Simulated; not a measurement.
# AlBH₅Sb with the probe Li+: a probe moved round a molecule

How does the energy of AlBH₅Sb (SMILES [BH2][AlH][SbH2]) with the probe Li+ change over two coordinates at once? A grid of runs gives the map.

Method: RKS B3LYP-D4/def2-SVP; program: unnamed code.

**1. The starting structure**

SMILES `[BH2][AlH][SbH2]`, 8 atoms, charge 0, spin multiplicity 1.

Atoms are counted from 1 here; the program's logs count them from 0.

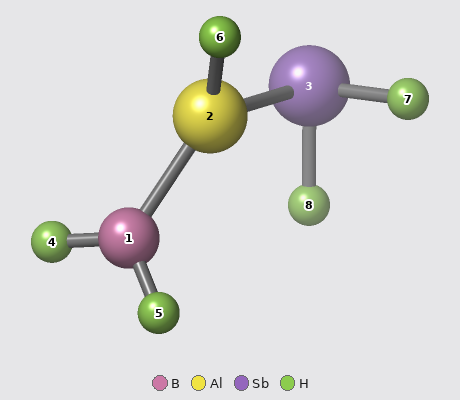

The starting geometry (boron pink, aluminium yellow, antimony purple, hydrogen green); atoms are numbered from 1 in the order of the file.

Geometry (Å):

```xyz
8

B    -1.07553    1.08260   -0.96891
Al    0.78860    0.58696   -0.15062
Sb    1.08073   -1.99939    0.52394
H    -1.34560    0.89333   -2.14585
H    -2.01303    1.45551   -0.27929
H     2.07262    1.51937    0.10099
H     1.22202   -1.42828    2.16086
H    -0.63772   -2.16720    0.70309
```

This geometry comes from a loose relaxation at PBE in a small basis, which is not shown.

**4. Plan of the scan**

The probe is moved over a plane parallel to the molecule's main plane, 3.51 Å above it (x and y are the axes of that plane, centred on the molecule).

The axes are (1) x of the probe's Li atom: 13 values from −4.08 Å; (2) y of the probe's Li atom: 11 values from −3.40 Å.

Nothing else is relaxed (molecule and probe rigid). Energies count from molecule and probe far apart, each relaxed in its own basis (no counterpoise correction). Points are written as (first, second).

The probe Li+ moves over a plane: parallel to the molecule's main plane, 3.51 Å above it. The molecule is turned into the frame of its main axes, as the inputs below show.

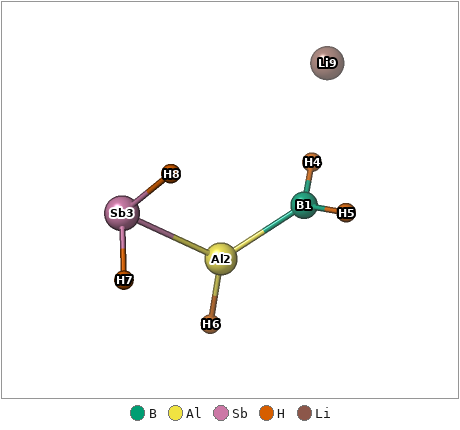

The geometry at (3.40 Å, −2.04 Å).

(The set-up runs are not shown.)

**5. Point (−3.40 Å, −0.68 Å)**

File input.yaml:

```yaml
crystal:
  periodic: [false, false, false]
  atoms:
    - { symbol: B, position_ang: [1.932462, -0.471343, -1.0e-06] }
    - { symbol: Al, position_ang: [0.252597, 0.796161, -1.0e-06] }
    - { symbol: Sb, position_ang: [-2.185059, -0.324818, 1.0e-06] }
    - { symbol: H, position_ang: [2.371138, -0.974175, 1.010572] }
    - { symbol: H, position_ang: [2.481368, -0.81692, -1.022251] }
    - { symbol: H, position_ang: [0.294454, 2.387231, 0.055697] }
    - { symbol: H, position_ang: [-2.508839, 0.505496, -1.478287] }
    - { symbol: H, position_ang: [-1.592232, -1.705702, -0.846195] }
    - { symbol: Li, position_ang: [-3.4, -0.68, 3.51] }
total_charge: 1
basis:
  gaussian: { orbitals: def2-SVP }
hamiltonian:
  xc: { name: B3LYP }
  dispersion: d4
output:
  forces: true
```

Launch:

```console
> dft run input.yaml --threads 1 --pin off --max-ram 2560MiB --backend cpu --events-out ev --progress --plain --runs-dir out
```

Further runs follow: all other points of the grid.

Q: Predict the outcome of this session. Wanted: lowest point; highest computed point; largest force on an atom; charge on the probe.

**Answer**, as computed:

| quantity | value |
| --- | --- |
| lowest point | (−3.40 Å, −0.68 Å) [nearest 1 Sb at 3.73 Å], −56.6 kJ/mol |
| highest computed point | (4.08 Å, 3.40 Å), 54.4 kJ/mol above the lowest |
| largest force on an atom (eV/Å) | 0.19 at (−4.08 Å, 3.40 Å) to 0.89 at (0.68 Å, 1.36 Å); 0.49 at the lowest point |
| charge on the probe (e) | 0.862 at (−2.72 Å, −0.68 Å) to 0.994 at (4.08 Å, 3.40 Å); 0.869 at the lowest point |
| time for the whole task | 14 min on 1 thread, shared host |

In words: The lowest computed point is at (−3.40 Å, −0.68 Å) [nearest 1 Sb at 3.73 Å], −56.6 kJ/mol from molecule and probe far apart, each relaxed in its own basis (no counterpoise correction). The grid is coarse, so the true minimum lies between grid points and may sit elsewhere than the lowest one. A higher local minimum lies near (2.72 Å, −0.68 Å) [nearest 1 H at 2.54 Å] (20.4 kJ/mol above the lowest at that grid point). The highest computed point, (4.08 Å, 3.40 Å), lies 54.4 kJ/mol above the lowest. On the interpolated surface the easiest way out of the lowest well to the well at (2.72 Å, −0.68 Å) [nearest 1 H at 2.54 Å] passes a barrier of about 36 kJ/mol. Near the minimum the well is nearly round, with a curvature of about 0.16 eV/Å². Without a counterpoise correction the wells come out somewhat too deep.

Hardware used for the timed run behind this: one thread of Arm Neoverse V1. The machine was shared, and the program was a development build.
